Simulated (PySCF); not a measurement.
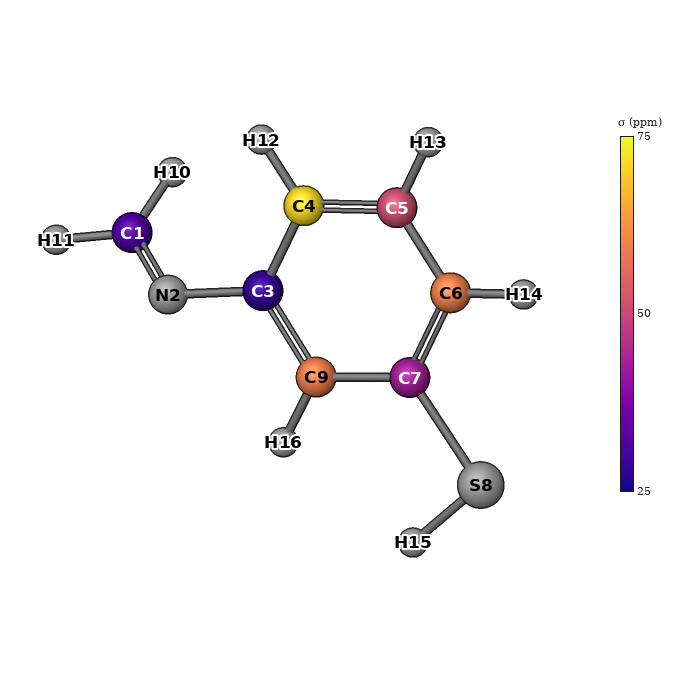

Atoms are coloured by their isotropic NMR shieldings (C only, the others grey). The geometry was computed by an optimisation with GFN2-xTB. No frequency run is at hand to confirm it as a minimum. Properties computed with GIAO PBE0/pcSseg-1 NMR shielding, non-relativistic, gas phase (PySCF 2.14.0).

List the isotropic NMR shieldings of the C atoms.

| atom | σ (ppm) |
| --- | --- |
| C1 | 32.0 |
| C3 | 29.0 |
| C4 | 71.6 |
| C5 | 51.6 |
| C6 | 59.8 |
| C7 | 43.2 |
| C9 | 59.4 |

Timing: the PBE0/pcSseg-1 NMR shielding run behind this (16 atoms in its input) took 26 s (wall time) on one thread of Arm Neoverse V2, with a peak memory of 0.85 GiB. The host was shared with other jobs, which can slow a run.
